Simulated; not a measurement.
## Ti(0001) / 6.0 Å vacuum / Ti(0001) under bias

Wanted: I(V), the biased transmission and the potential profile of Ti(0001) / 6.0 Å vacuum / Ti(0001).

Program: an electronic-structure code. Level of theory: plane-wave DFT, PBE, PAW files; density and current solved under bias between two reservoirs (Landauer), atoms on ideal sites. Results are calculated unless marked as measured.

## Step 1: The starting structure

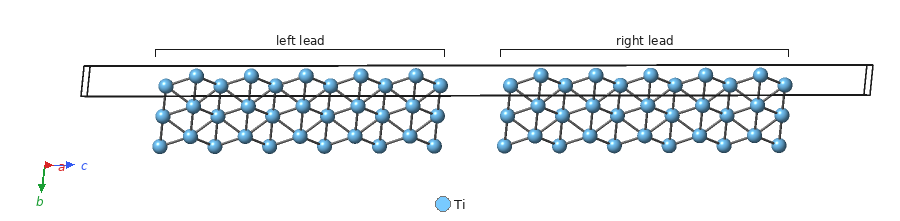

The cell as given, from the side, with the c axis across the page (titanium blue). 1×3×1 cells are drawn.

The cell holds 22 atoms: 22 Ti. Cell: a = 2.950 Å, b = 2.950 Å, c = 66.860 Å, α = 90.0°, β = 90.0°, γ = 120.0°. It derives from Ti. Regions: left lead, 11 atoms (11 Ti); right lead, 11 atoms (11 Ti). Vacuum lies along c.

## Step 2: Current against voltage

The density is solved on a 8×8 mesh with one point along the slab's normal, since vacuum closes the cell; the transmission takes a finer 16×16 mesh, because tunnelling weighs small parts of the zone. The current is taken at 300 K, and the energy step of 0.036 eV resolves that Fermi function; the density is filled with the wider smearing of 0.1 eV, which the coarser mesh needs. The outer part of each lead acts as a reservoir.

Contents of input.yaml:

```yaml
crystal:
  lattice:
    - [2.95, 0.0, 0.0]
    - [-1.475, 2.5547749412, 0.0]
    - [0.0, 0.0, 66.86]
  atoms:
    - { symbol: Ti, position: [0.3333333333, 0.6666666667, 0.1046963805] }
    - { symbol: Ti, position: [0.6666666667, 0.3333333333, 0.1397397547] }
    - { symbol: Ti, position: [0.3333333333, 0.6666666667, 0.1747831289] }
    - { symbol: Ti, position: [0.6666666667, 0.3333333333, 0.2098265031] }
    - { symbol: Ti, position: [0.3333333333, 0.6666666667, 0.2448698774] }
    - { symbol: Ti, position: [0.6666666667, 0.3333333333, 0.2799132516] }
    - { symbol: Ti, position: [0.3333333333, 0.6666666667, 0.3149566258] }
    - { symbol: Ti, position: [0.6666666667, 0.3333333333, 0.35] }
    - { symbol: Ti, position: [0.3333333333, 0.6666666667, 0.3850433742] }
    - { symbol: Ti, position: [0.6666666667, 0.3333333333, 0.4200867484] }
    - { symbol: Ti, position: [0.3333333333, 0.6666666667, 0.4551301226] }
    - { symbol: Ti, position: [0.3333333333, 0.6666666667, 0.5448698774] }
    - { symbol: Ti, position: [0.6666666667, 0.3333333333, 0.5799132516] }
    - { symbol: Ti, position: [0.3333333333, 0.6666666667, 0.6149566258] }
    - { symbol: Ti, position: [0.6666666667, 0.3333333333, 0.65] }
    - { symbol: Ti, position: [0.3333333333, 0.6666666667, 0.6850433742] }
    - { symbol: Ti, position: [0.6666666667, 0.3333333333, 0.7200867484] }
    - { symbol: Ti, position: [0.3333333333, 0.6666666667, 0.7551301226] }
    - { symbol: Ti, position: [0.6666666667, 0.3333333333, 0.7901734969] }
    - { symbol: Ti, position: [0.3333333333, 0.6666666667, 0.8252168711] }
    - { symbol: Ti, position: [0.6666666667, 0.3333333333, 0.8602602453] }
    - { symbol: Ti, position: [0.3333333333, 0.6666666667, 0.8953036195] }
kpoints:
  mp_grid: { grid: [8, 8, 1] }
hamiltonian:
  xc: pbe
scf:
  occupations: { method: fermi_dirac, width: 0.1 }
  max_iter: 80
output:
  current_voltage:
    leads: [[4, 6], [15, 17]]
    bias: [0.3, 0.6, 1.0, 1.5, 2.0]
    kmesh: [16, 16]
    de: 0.036
    electrode_ends: [10, 11]
  write_potential: true
  write_density: true
  volumetric_format: npy
  elf: true
```

Command:

```console
$ dft run input.yaml --threads 4 --pin off --max-ram 15360MiB --backend cpu --events-out ev --progress --plain --runs-dir out
```

Numbers of over 12 decimals in the logs are rounded to 6 here.

The log of the run:

```text
Engine: dft, x86_64-unknown-linux-gnu
Pseudopotentials: kind: paw
Pseudopotential: Ti, paw, valence charge 12, recommended cutoff 420 eV (normal), Ti.paw
Functional definition: PBE
  parameter kappa = 0.804
  parameter beta = 0.066725
  exchange = pbe_x(kappa = kappa, mu = beta*pi^2/3)
  correlation = pbe_c(beta = beta)
Crystal: 22 atoms, lattice volume = 503.896 Å³
Basis set: ecut = 420 eV, 9679 PW (Γ)
Bands: 159, of which v1, the nominal top of the filled ones, is band 132 counted from 1 (131 counted from 0)
Symmetry: 12 space group operations
Space group: P-6m2 (ITA 187), of the structure as read, at distance tolerance 8.0e-5 Å
k-points: 10 of 64 (time reversal used)
Non-local potential: Ti, projectors of the file, l = 0: 3, l = 1: 2, l = 2: 3, l = 3: 1
PAW form: soft (Blöchl's): semilocal exchange-correlation on the pseudo side does not see the compensation charge
PAW one-centre angular grid: Ti, 590 points (default); XC on 64 Gauss nodes
Initial density: superposition of atomic densities (neutral atoms: chi_scale 0, normalization atom), corrected by the library's trained network
Initial wavefunctions: pseudopotential atomic-orbital guess
Functional: x = pbe(κ = 0.804, μ = 0.219515), c = pbe(β = 0.066725)
SCF iter   1: F=—  HF=-54989.452686 eV  |F-HF|=—  |Δ(HF+E_count)|=         —  Δρ=1.29e-2  dr2=3.99e1  ethr=1.77e-3  ⟨swp⟩=10.3  Hψ=8252  notcnv=0
preconditioner: auto → LDOS  [metal: Δε(μ)=0.011 eV  Ē_g=2.252 eV  σ=0.100 eV  W_gap=0.03  n_scr=52 (ndim 8)  ℏωp=15.5 eV  f_vac=0.195  D(μ)=32.26/eV (n_scr^D=378)  β→1.0]
SCF iter   2: F=—  HF=-54989.289408 eV  |F-HF|=—  |Δ(HF+E_count)|=   1.63e-1  Δρ=2.52e-3  dr2=1.61e-1  ethr=1.77e-3  ⟨swp⟩=1.3  Hψ=1835  notcnv=0
SCF iter   3: F=—  HF=-54989.285677 eV  |F-HF|=—  |Δ(HF+E_count)|=   3.73e-3  Δρ=9.43e-4  dr2=1.69e-2  ethr=6.10e-5  ⟨swp⟩=2.1  Hψ=2051  notcnv=0
SCF iter   4: F=—  HF=-54989.284928 eV  |F-HF|=—  |Δ(HF+E_count)|=   7.49e-4  Δρ=2.13e-4  dr2=6.95e-4  ethr=6.39e-6  ⟨swp⟩=2.6  Hψ=2385  notcnv=0
SCF iter   5: F=—  HF=-54989.285031 eV  |F-HF|=—  |Δ(HF+E_count)|=   1.03e-4  Δρ=1.03e-4  dr2=1.10e-4  ethr=2.63e-7  ⟨swp⟩=3.5  Hψ=2330  notcnv=0
SCF iter   6: F=—  HF=-54989.285043 eV  |F-HF|=—  |Δ(HF+E_count)|=   1.17e-5  Δρ=3.64e-5  dr2=3.48e-5  ethr=4.18e-8  ⟨swp⟩=2.5  Hψ=2146  notcnv=0
SCF iter   7: F=—  HF=-54989.285222 eV  |F-HF|=—  |Δ(HF+E_count)|=   1.79e-4  Δρ=1.31e-5  dr2=2.94e-6  ethr=1.32e-8  ⟨swp⟩=2.9  Hψ=2170  notcnv=0
SCF iter   8: F=—  HF=-54989.285222 eV  |F-HF|=—  |Δ(HF+E_count)|=   1.35e-7  Δρ=4.36e-6  dr2=2.22e-7  ethr=1.11e-9  ⟨swp⟩=2.5  Hψ=2290  notcnv=0
SCF iter   9: F=-54989.285222 eV  HF=-54989.285222 eV  |F-HF|=1.18e-8  |Δ(HF+E_count)|=   6.26e-9  Δρ=1.10e-6  dr2=1.93e-8  ethr=3.79e-11  ⟨swp⟩=9.1  Hψ=3710  notcnv=0
SCF 1 converged in 9 iterations: F = -54989.285222 eV  dr2 = 1.93e-8
  greatest PAW one-centre occupation: 0.999 electrons in one spin orbital (limit 2), on the Ti atom at site 12 (counted from 0), in its partial waves of l = 0
bias +0 V, iteration  1: dr2 3.47e-2 eV, mean Fermi level 9.1884 eV
bias +0 V, iteration  2: dr2 1.17e-3 eV, mean Fermi level 9.1909 eV
bias +0 V, iteration  3: dr2 5.54e-4 eV, mean Fermi level 9.1898 eV
bias +0 V, iteration  4: dr2 2.43e-5 eV, mean Fermi level 9.1901 eV
bias +0 V, iteration  5: dr2 7.22e-7 eV, mean Fermi level 9.1903 eV
bias +0 V, iteration  6: dr2 1.37e-7 eV, mean Fermi level 9.1903 eV
bias +0 V, iteration  7: dr2 2.26e-8 eV, mean Fermi level 9.1904 eV
bias +0.3 V, iteration  1: dr2 3.56e2 eV, mean Fermi level 9.1759 eV
bias +0.3 V, iteration  2: dr2 3.18e1 eV, mean Fermi level 9.1929 eV
bias +0.3 V, iteration  3: dr2 2.72e0 eV, mean Fermi level 9.1913 eV
bias +0.3 V, iteration  4: dr2 3.63e-2 eV, mean Fermi level 9.1930 eV
bias +0.3 V, iteration  5: dr2 2.36e-3 eV, mean Fermi level 9.1927 eV
bias +0.3 V, iteration  6: dr2 2.96e-4 eV, mean Fermi level 9.1927 eV
bias +0.3 V, iteration  7: dr2 3.43e-5 eV, mean Fermi level 9.1926 eV
bias +0.3 V, iteration  8: dr2 1.62e-5 eV, mean Fermi level 9.1926 eV
bias +0.3 V, iteration  9: dr2 5.05e-6 eV, mean Fermi level 9.1926 eV
bias +0.3 V, iteration 10: dr2 1.54e-7 eV, mean Fermi level 9.1926 eV
bias +0.3 V, iteration 11: dr2 6.10e-9 eV, mean Fermi level 9.1926 eV
bias +0.6 V, iteration  1: dr2 3.19e-2 eV, mean Fermi level 9.1946 eV
bias +0.6 V, iteration  2: dr2 3.23e-3 eV, mean Fermi level 9.1967 eV
bias +0.6 V, iteration  3: dr2 5.41e-4 eV, mean Fermi level 9.1969 eV
bias +0.6 V, iteration  4: dr2 1.20e-4 eV, mean Fermi level 9.1974 eV
bias +0.6 V, iteration  5: dr2 1.50e-4 eV, mean Fermi level 9.1975 eV
bias +0.6 V, iteration  6: dr2 1.50e-5 eV, mean Fermi level 9.1976 eV
bias +0.6 V, iteration  7: dr2 1.06e-6 eV, mean Fermi level 9.1977 eV
bias +0.6 V, iteration  8: dr2 5.28e-7 eV, mean Fermi level 9.1977 eV
bias +0.6 V, iteration  9: dr2 2.88e-8 eV, mean Fermi level 9.1977 eV
bias +1 V, iteration  1: dr2 3.81e-1 eV, mean Fermi level 9.2019 eV
bias +1 V, iteration  2: dr2 1.00e-1 eV, mean Fermi level 9.2028 eV
bias +1 V, iteration  3: dr2 9.95e-3 eV, mean Fermi level 9.2013 eV
bias +1 V, iteration  4: dr2 1.59e-3 eV, mean Fermi level 9.2016 eV
bias +1 V, iteration  5: dr2 4.28e-5 eV, mean Fermi level 9.2015 eV
bias +1 V, iteration  6: dr2 9.91e-6 eV, mean Fermi level 9.2014 eV
bias +1 V, iteration  7: dr2 5.16e-6 eV, mean Fermi level 9.2013 eV
bias +1 V, iteration  8: dr2 1.77e-6 eV, mean Fermi level 9.2014 eV
bias +1 V, iteration  9: dr2 1.70e-7 eV, mean Fermi level 9.2013 eV
bias +1 V, iteration 10: dr2 4.61e-8 eV, mean Fermi level 9.2013 eV
bias +1.5 V, iteration  1: dr2 1.88e0 eV, mean Fermi level 9.2052 eV
bias +1.5 V, iteration  2: dr2 7.78e-1 eV, mean Fermi level 9.2044 eV
bias +1.5 V, iteration  3: dr2 2.40e-1 eV, mean Fermi level 9.1994 eV
[...]
bias +2 V, iteration  1: dr2 2.09e-1 eV, mean Fermi level 9.2026 eV
bias +2 V, iteration  2: dr2 2.70e-1 eV, mean Fermi level 9.2016 eV
bias +2 V, iteration  3: dr2 2.50e-2 eV, mean Fermi level 9.2002 eV
bias +2 V, iteration  4: dr2 5.47e-2 eV, mean Fermi level 9.2019 eV
bias +2 V, iteration  5: dr2 5.17e-3 eV, mean Fermi level 9.1999 eV
bias +2 V, iteration  6: dr2 1.09e-3 eV, mean Fermi level 9.2001 eV
bias +2 V, iteration  7: dr2 5.52e-5 eV, mean Fermi level 9.1999 eV
bias +2 V, iteration  8: dr2 3.99e-5 eV, mean Fermi level 9.2000 eV
bias +2 V, iteration  9: dr2 8.60e-6 eV, mean Fermi level 9.2000 eV
bias +2 V, iteration 10: dr2 2.55e-6 eV, mean Fermi level 9.2000 eV
bias +2 V, iteration 11: dr2 1.07e-7 eV, mean Fermi level 9.2000 eV
bias +2 V, iteration 12: dr2 1.74e-8 eV, mean Fermi level 9.2000 eV
transmission: 99 of 990 steps passed
transmission: 198 of 990 steps passed
[...]
transmission: 990 of 990 steps passed
WARN: The output density's exchange-correlation potential varies sharply where the density is thin. Do not read a vacuum level from v_tot or v_xc, or from such a field of the output density. On a cell that repeats whose density bears no net charge and no dipole along the vacuum's axis use v_es (v_loc + v_h of the components); under efield.dipole_correction with no amplitude use v_es + v_field, which holds any externa [...]
SCF converged after 9 iterations
Free energy (F): -54989.285222 eV
Harris-Foulkes:  -54989.285222 eV  (|F-HF|=1.18e-8)
Internal energy: -54988.239705 eV  (E = F + TS)
E sigma→0 (E₀):  -54988.762463 eV
Entropy (-TS):   -1.045517 eV (-47.524 meV/atom)
Fermi energy:    9.190061 eV
--- Per-component energies (eV) ---
  E_band       = -4565.634785
  E_kinetic    = 5975.603199
  E_local      = -242865.974732  (includes V_loc(G=0)·N_el)
  E_nonlocal   = 180.821856
  E_hartree    = 119286.382626
  E_xc         = -2135.456464
  E_vxc        = -2670.631248  (∫ρ·V_xc dr)
  E_paw        = -23046.145993  (= ΣΔE_a)
  E_vpaw       = -3758.272595  (= ΣTr[D̂ρ^β])
  E_aug_tail   = 0.002680  (compensation charges beyond the density's cutoff)
  E_ewald      = 87616.527125
  E_smearing   = -1.045517  (= −TS)
  E_closure    = -0.000000  (closes the sum)
  Σ components = -54989.285222   (vs F -54989.285222, Δ=0.00e0)
--- Band table (eV; the first three rows and the last of 10) ---
  k-point 0: bands = [... 128 lower, 9.8405, 9.8405, 9.8405, 9.8405, 9.8426, 9.8456, 9.8456, 9.8456, ... 23 higher]
  k-point 1: bands = [... 128 lower, 9.4767, 9.4769, 9.5348, 9.5464, 9.5743, 9.5905, 9.6001, 9.6431, ... 23 higher]
  k-point 2: bands = [... 128 lower, 8.9331, 8.9352, 9.1139, 9.1511, 9.1512, 9.1862, 9.4739, 9.4821, ... 23 higher]
  k-point 9: bands = [... 128 lower, 8.6829, 8.6839, 8.8882, 8.8897, 8.9509, 8.9520, 9.0917, 9.0926, ... 23 higher]
--- Current–voltage curve ---
  leads      : [4, 6] from 7.00 to 30.43 and [15, 17] from 36.43 to 59.86 Å, reservoirs outside 21.91 and 44.95
  electrodes : end at 30.43 and 36.43 Å
  density    : 452 bands, filled at a thermal energy of 1.000e-1 eV; current at 300 K
  bias (V)   current (A)   every other point   every other energy   edges, levels   drop (V)   electrons moved   misfit (meV)   iterations
        +0      0.0000e0            0.0000e0             0.0000e0        0.0000e0     +0.000            0.00e0           44.8   7
      +0.3     9.2743e-7           6.9319e-7            9.2429e-7       1.0345e-7     +0.278           7.22e-4           50.6   11
      +0.6     1.6416e-6           1.2739e-6            1.6415e-6       3.3123e-8     +0.559           4.19e-3           52.3   9
        +1     4.1724e-6           4.1067e-6            4.1725e-6       2.3673e-7     +0.943           1.18e-2           49.3   10
      +1.5     2.5967e-6           2.2469e-6            2.4895e-6       4.8998e-7     +1.456           2.33e-2           62.3   12
        +2     2.5319e-6           2.6630e-6            2.5610e-6       5.5600e-8     +1.953           3.34e-2           67.5   12
  At 0 V the conductance is 7.7024e-6 S, 1.0220e14 S/m².
```

The job ended after 16 min (4 threads of Intel Xeon Platinum 8488C (Sapphire Rapids), shared host; peak memory 5.8 GiB).

Reading the cycles: dr2 is the Hartree energy of the density residual (eV), the measure of convergence; HF is the Harris–Foulkes estimate of the energy, which meets the free energy F at convergence.

This step gave:

```yaml
free_energy: -54989.2852 eV
energy_at_zero_smearing: -54988.7625 eV
fermi_energy: 9.190 eV
conductance_at_0_v: 1.02e14 S/m²
conductance_at_0_v_per_cell: 0.09941 G₀
current_at_0p3_v: 9.27e-7 A
voltage_drop_at_0p3_v: 0.2776 V
current_at_0p6_v: 1.64e-6 A
voltage_drop_at_0p6_v: 0.5595 V
current_at_1_v: 4.17e-6 A
voltage_drop_at_1_v: 0.9432 V
current_at_1p5_v: 2.60e-6 A
voltage_drop_at_1p5_v: 1.456 V
current_at_2_v: 2.53e-6 A
voltage_drop_at_2_v: 1.953 V
cell_area: 7.537 Å²
```

Cell area 7.537 Å². The current through one cell, I by bias:

```csv
bias (V),"current through one cell, I (μA)"
0.000,0
0.300,0.927
0.600,1.64
1.000,4.17
1.500,2.60
2.000,2.53
```

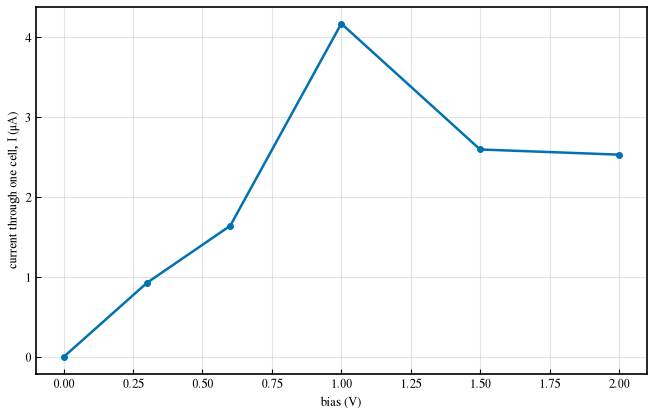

Current through one cell, I, plotted against bias.

Curves for up to five of the biases; the window between the two Fermi levels is ±V/2. The transmission per spin, zone mean by energy, zero at the mean Fermi level; read off at these points:

```csv
energy (eV),0 V,0.3 V,0.6 V,1.5 V,2 V
-1.250,-,-,-,-,0.0158
-1.000,-,-,-,0.00145,0.00144
-0.750,-,-,-,2.4e-5,0.00227
-0.500,-,-,0.00811,2.2e-4,2.9e-4
-0.360,-,0.0847,0.00558,0.00235,3.0e-4
-0.250,0.112,0.0506,0.0150,0.00669,8.1e-4
-0.144,0.0841,0.0593,0.00956,0.0149,0.00270
0.000,0.110,0.0589,0.0459,0.0359,0.00809
0.072,0.0755,0.0268,0.0446,0.0602,0.00591
0.108,0.0872,0.0296,0.0736,0.0200,0.00466
0.180,0.0548,0.0330,0.0765,0.0378,0.00701
0.250,0.0723,0.0504,0.0501,0.00940,0.0124
0.500,-,-,0.0284,0.0638,0.0187
0.750,-,-,-,0.0197,0.0744
1.000,-,-,-,0.0174,0.0438
1.250,-,-,-,-,0.0282
```

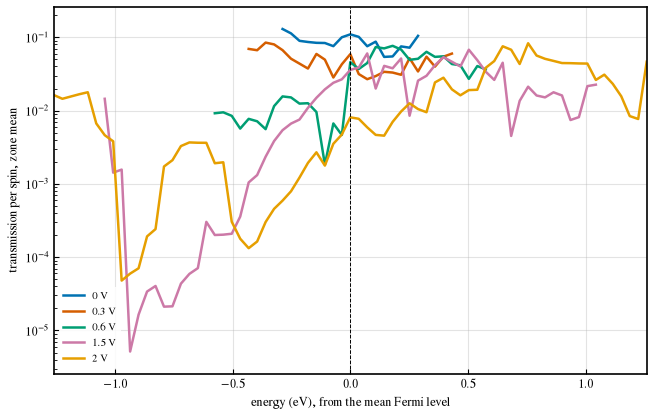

Transmission per spin, zone mean, plotted against energy.

Open channels of the leads at 0 V, zone mean against energy, zero at the Fermi level:

```csv
energy (eV),channels left,channels right
-0.288,0.492,0.492
-0.252,0.445,0.445
-0.216,0.516,0.516
-0.180,0.492,0.492
-0.144,0.633,0.633
-0.108,0.586,0.586
-0.072,0.539,0.539
-0.036,0.656,0.656
0.000,0.664,0.664
0.036,0.688,0.688
0.072,0.734,0.734
0.108,0.777,0.777
0.144,0.781,0.781
0.180,0.875,0.875
0.216,0.805,0.805
0.252,1.06,1.06
0.288,1.18,1.18
```

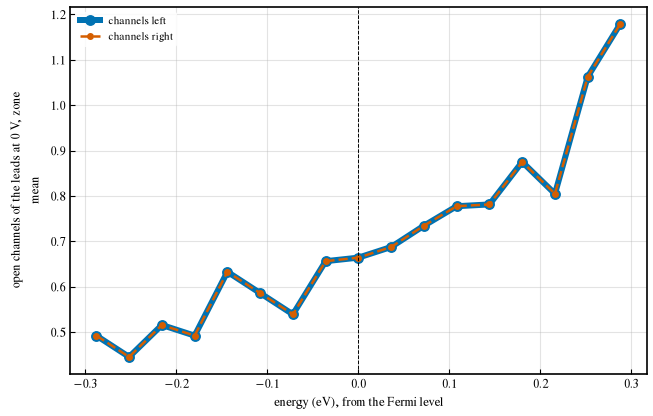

Open channels of the leads at 0 V, zone mean against energy.

The Hartree potential energy less that at 0 V, planar mean (0.3 V) oscillates, so the rows of the table below give means over windows of 10 Å about each position, cut where the curve ends. Its maxima inside the range that stand out by 2 % of the span (Å: eV): 5.7: 0.157, 25.8: 0.141, 30.7: 0.154, 37.4: -0.117. Its minima: 24.7: 0.132, 29.3: 0.120, 36.0: -0.140, 61.1: -0.153.

Table of Hartree potential energy less that at 0 V, planar mean by z; means over each step:

```csv
z (Å),0.3 V (eV),0.6 V (eV),1 V (eV),1.5 V (eV),2 V (eV)
10,0.152,0.307,0.511,0.762,1.01
20,0.143,0.290,0.488,0.742,0.989
30,0.0793,0.149,0.261,0.442,0.620
40,-0.131,-0.268,-0.461,-0.719,-0.972
50,-0.144,-0.285,-0.476,-0.731,-0.981
60,-0.135,-0.267,-0.445,-0.674,-0.902
```

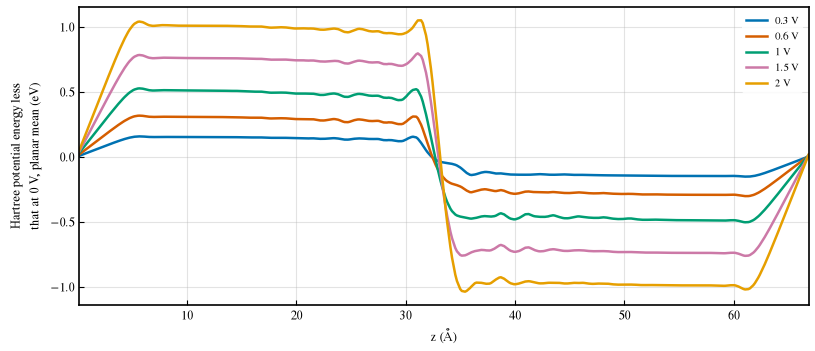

Hartree potential energy less that at 0 V, planar mean, plotted against z.

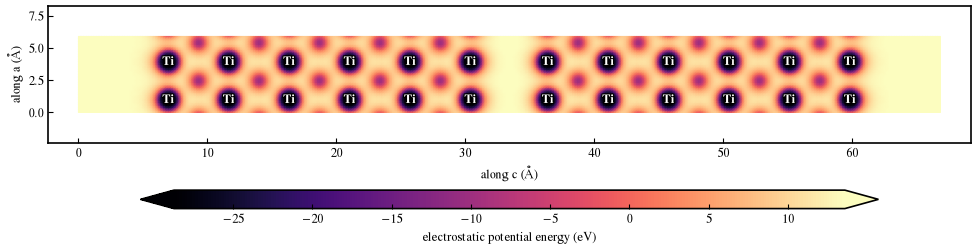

Electrostatic potential energy in the ca plane at fractional y = 0.667, with atoms of Ti within 0.2 Å of it. With pseudopotentials it is smooth inside the atoms' cores, unlike the true potential.

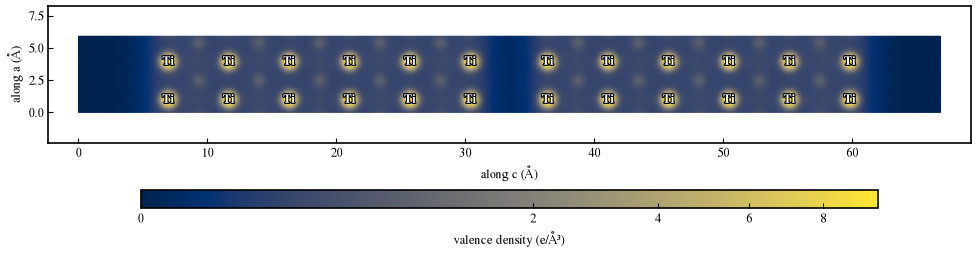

Valence density in the ca plane at fractional y = 0.667, with atoms of Ti within 0.2 Å of it. It is the smooth field of the valence electrons, not physical close to the nuclei. The colour scale is stretched toward low values.

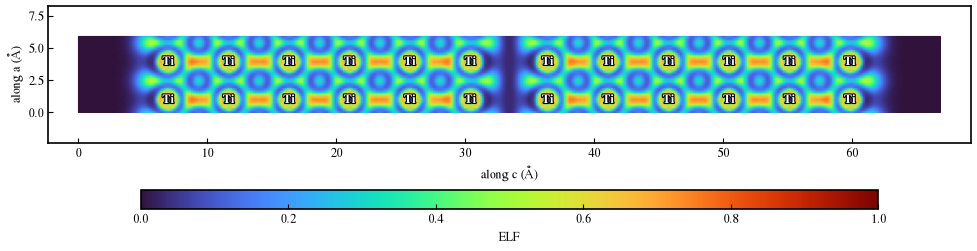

ELF in the ca plane at fractional y = 0.667, with atoms of Ti within 0.2 Å of it. It is the smooth field of the valence electrons, not physical close to the nuclei.

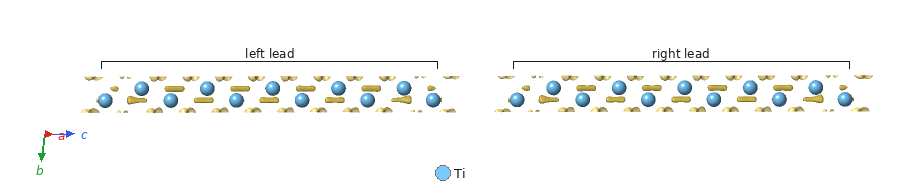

Surface of ELF = 0.68.

The biased cycles converged, and the potential of a lead differs from one period to the next by at most 68 meV, more than the few hundredths of an eV wanted.

By hand: at 2 V the transmission averages 0.0162 per spin between −V/2 and V/2, so I ≈ G0 T V = 7.748×10⁻⁵ S × 0.0162 × 2 V = 2.5e-6 A, against 2.5e-6 A from the program's sum.

(Part 1 of 2 ends here.)

[Logs are printed without paths, hosts, clocks, repeated set-up lines and the standing remarks that a program may print on its own settings, such as how far it seeks lower states.]

[Hosts, paths, dates, database ids (printed as entryN), source tags and the programs' standing remarks are cut or masked in the printed files.]
